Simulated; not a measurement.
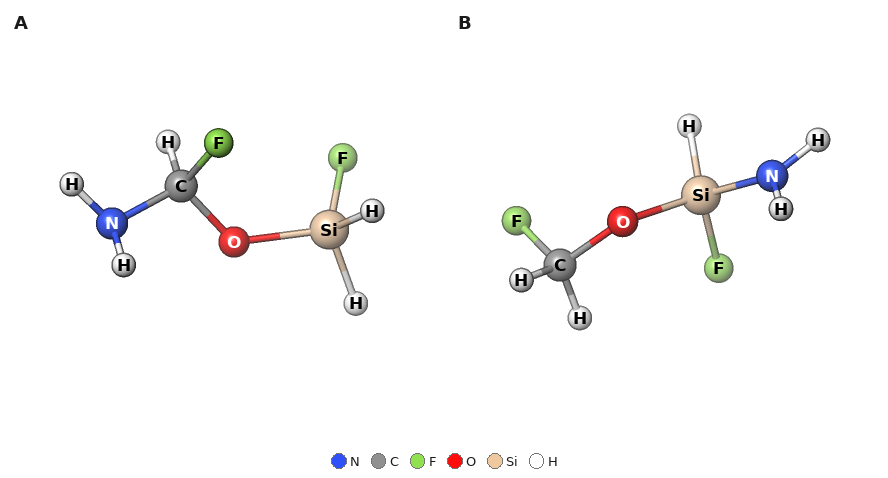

Atoms fade into the background with distance from the viewer. The computed structure is the end point of a PBE0-D4/def2-TZVP optimisation. No frequency run is at hand to confirm it as a minimum.

> Are A and B the same structure? If not, how do they differ?

No. They are constitutional isomers of CH5F2NOSi: A is N[C@@H](F)O[SiH2]F, B is N[Si@@H](F)OCF

Timing: of two timed runs behind this (PBE0-D4/def2-TZVP relaxation), the shorter took 51 s of wall time and the longer 55 s, on 4 threads of Arm Neoverse V1 or Arm Neoverse V2. Shared hosts; development build.
